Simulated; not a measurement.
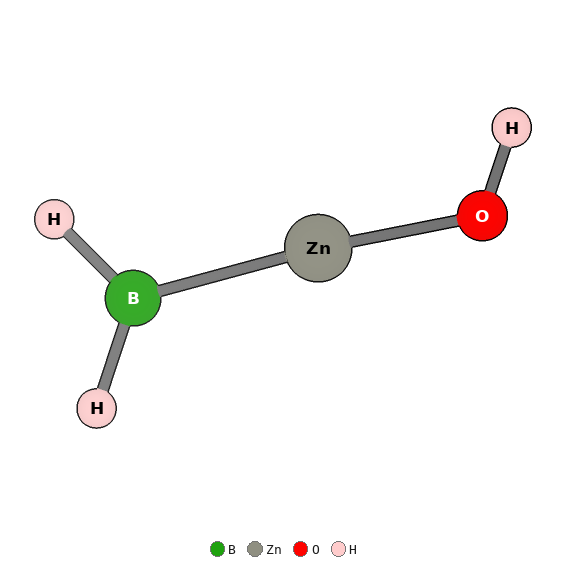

The picture shows the input geometry.

Input:

```yaml
crystal:
  periodic: [false, false, false]
  atoms:
    - {symbol: B, position_ang: [-1.105582, 0.409385, -0.906529]}
    - {symbol: Zn, position_ang: [0.421094, -0.026509, 0.368434]}
    - {symbol: O, position_ang: [1.765417, -0.289779, 1.509982]}
    - {symbol: H, position_ang: [-1.663866, -0.437195, -1.543047]}
    - {symbol: H, position_ang: [-1.498497, 1.529226, -1.064790]}
    - {symbol: H, position_ang: [2.081444, -1.185128, 1.635950]}
basis:
  gaussian: {orbitals: def2-SVP}
hamiltonian: {xc: {name: BLYP}, dispersion: d4}
md: {timestep: 1 fs, n_steps: 20, ensemble: nve, temperature: 1500, initial_velocities: maxwell_boltzmann, seed: 486}
```

Command:

```sh
dft run in.yaml --threads 2 --pin off --events-out ev --progress --plain --max-ram 4352MiB
```

What the program printed (its end):

```
mean field -51182.62994257 eV, -1880.9269575569 hartree, gradient 1.4e-5 eV, S^2 0.000000; 1 other end points of the search recorded, 0 dependent functions left out
the calculation of the forces begins
reference -51182.63026968 eV, -1880.9269695778 hartree; 23, 23 occupied and 51, 51 virtual orbitals, 829 factors
md step    20: t =    20.00 fs  T =   751.9 K  F+E_penalty+E_count = -51182.78079288 eV  E_kin = 0.388770 eV  conserved = -51182.39202299 eV  (30 SCF iters, 5 dispersion substeps)
Total energy: -51182.78111998 eV, -1880.9325132242 hartree
Atom 0 at    -1.204384     0.370396    -0.827978 Å, force    -0.354487    -0.771378    -0.429459 eV/Å
Atom 1 at     0.452887    -0.003638     0.319826 Å, force     0.424250    -0.848967     0.831904 eV/Å
Atom 2 at     1.724138    -0.353171     1.595095 Å, force     0.444851    -1.075719     0.964277 eV/Å
Atom 3 at    -1.847225    -0.567769    -1.476717 Å, force     0.785968     1.329038     0.808856 eV/Å
Atom 4 at    -1.612193     1.525820    -0.771159 Å, force    -0.185154    -0.331641    -0.270062 eV/Å
Atom 5 at     2.031138    -1.110280     2.235442 Å, force    -1.115429     1.698667    -1.905515 eV/Å
Dipole moment:    -0.105405    -0.121813    -0.075722 e Å
```

Self-consistency was reached.

Run time: the run behind this (6 atoms in its input) took 24 s on 2 threads of Arm Neoverse V1. The host was shared, and the program was a development build.
